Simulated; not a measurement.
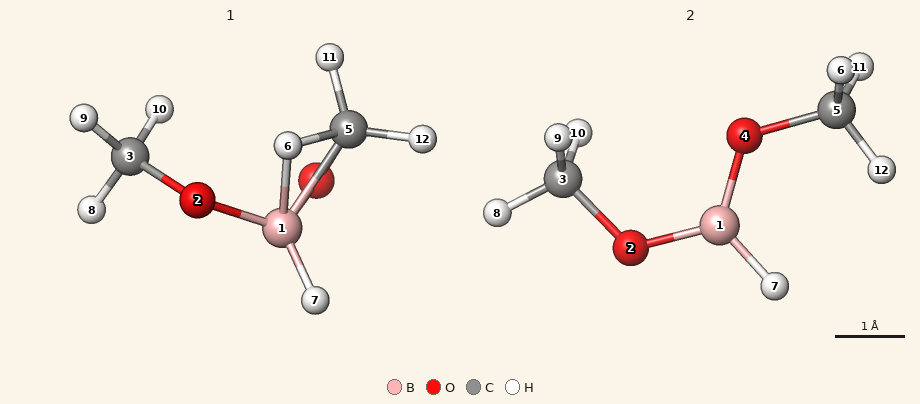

Two geometries of C$_{2}$H$_{7}$BO$_{2}$ (started from a transition state, displaced along its imaginary mode), drawn at one scale. One is the start of a relaxation, the other its converged end. The picture is a ball-and-stick view, seen face on.

The calculation used RKS PBE0-D4/def2-TZVP. (force threshold 0.005 eV/Å; at most 200 steps)

**Which one is relaxed?**

Structure 2 is the relaxed one. The atom that moves furthest after the best rigid fit is H6 (1.79 Å). By element the largest moves are H 1.79 Å, O 1.44 Å, C 0.57 Å, B 0.33 Å. Among the contacts that change: B1–H6 1.456 → 3.124 Å, B1–C5 1.730 → 2.413 Å, C5–H6 1.221 → 1.092 Å, B1–O2 1.449 → 1.351 Å. Bonds break, among them: B1–H6 (1.46 → 3.12 Å). Bond angles that change, for instance: B1–O4–C5 74.9° → 121.5°, H6–C5–H12 125.2° → 109.0°, H6–C5–H11 92.6° → 108.6°. Among other motions, groups turn about O4–C5 by about 105°, B1–O4 by about 100°, O2–C3 by about 100°. Over 28 accepted moves (35 points after the start) the energy falls by 61.6 kcal/mol. The largest force component goes from 2.4 to 0.0046 eV/Å. The line search rejected the trial steps at points 15, 19, 22, 23, 26, 31, 34 of the run, counted from 0. The forces were under the threshold at step 24 (counted from 0), but the run went on from there. The run took 47 s on 4 threads of Intel Xeon 6975P-C (shared host).
